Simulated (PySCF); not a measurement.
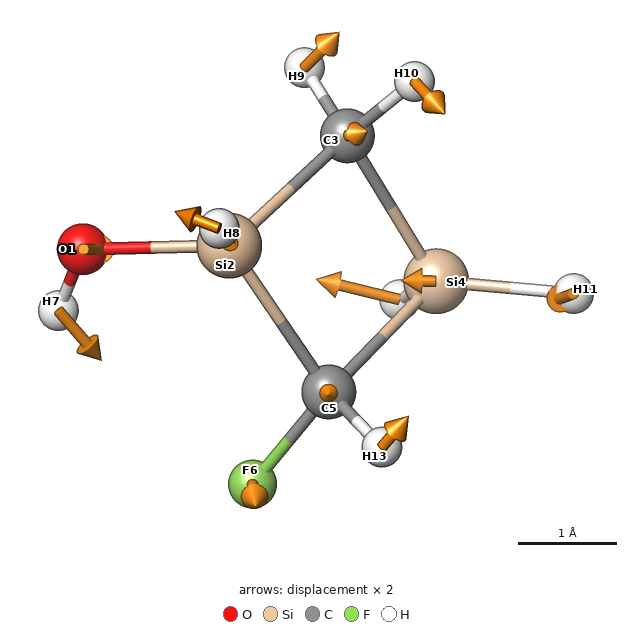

This is a relaxation of C2H7FOSi2. The starting structure is drawn; orange arrows show the displacements, 2 times their true length. The two geometries are superimposed by the best rigid fit.

The picture is a ball-and-stick view, seen at a tilt.

The start comes from GFN2-xTB. Its atoms were then displaced at random by about 0.01 Å.

Method: PBE0-D3(BJ)/def2-SVP geometry optimisation, gas phase in PySCF. 

**Describe the change and its energy.**

An H atom moves most after the best rigid fit: 0.45 Å. Largest moves by element: H 0.45 Å, O 0.43 Å, F 0.27 Å, Si 0.18 Å, C 0.16 Å. Some distances before and after: H–Si 1.433 → 1.495 Å, C–Si 1.954 → 1.904 Å, O–Si 1.617 → 1.666 Å, C–H 1.056 → 1.100 Å. Bond angles that change, for instance: Si–O–H 121.4° → 112.1°, Si–C–Si 93.2° → 86.6°, Si–C–Si 94.2° → 88.1°. Among other motions, torsion angles change about O–Si by about 25°. After 18 geometry steps the energy has fallen by 0.386 eV. Cost: 3.5 min on 1 thread of Arm Neoverse N1, on a shared host.
